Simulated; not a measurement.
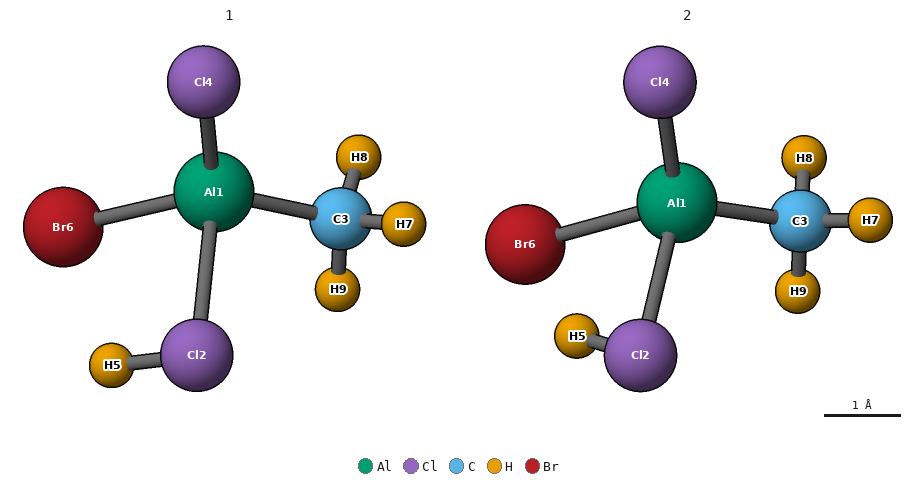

Two geometries of CH4AlBrCl2 (started from a transition state, displaced along its imaginary mode), drawn at one scale. One is the start of a relaxation, the other its converged end. Style: ball-and-stick. Shown at a tilt.

These are results of RKS PBE0-D4/def2-TZVP, not measurements. (force threshold 0.005 eV/Å; at most 200 steps)

### Which geometry has the lower energy?

Structure 1 is the relaxed one. Over 9 accepted moves (10 points after the start) the energy falls by 0.428 eV. Largest force component: 3.6 eV/Å at the start, 0.0042 eV/Å at the end. The line search rejected the trial step at point 3 of the run, counted from 0. The atom that moves furthest after the best rigid fit is H5 (0.47 Å). Largest moves by element: H 0.47 Å, Br 0.28 Å, Al 0.22 Å, Cl 0.19 Å, C 0.05 Å. Some distances before and after: H5–Br6 2.030 → 2.691 Å, Al1–Cl2 2.412 → 2.601 Å, Cl2–H5 1.207 → 1.293 Å, Al1–Br6 2.336 → 2.297 Å. Among the angles between lasting bonds that change: Al1–Cl2–H5 66.9° → 83.6°, Cl2–Al1–C3 109.6° → 100.5°, Cl2–Al1–Br6 82.5° → 90.9°. Cost: 41 s on 8 threads of Arm Neoverse V1 (shared host).
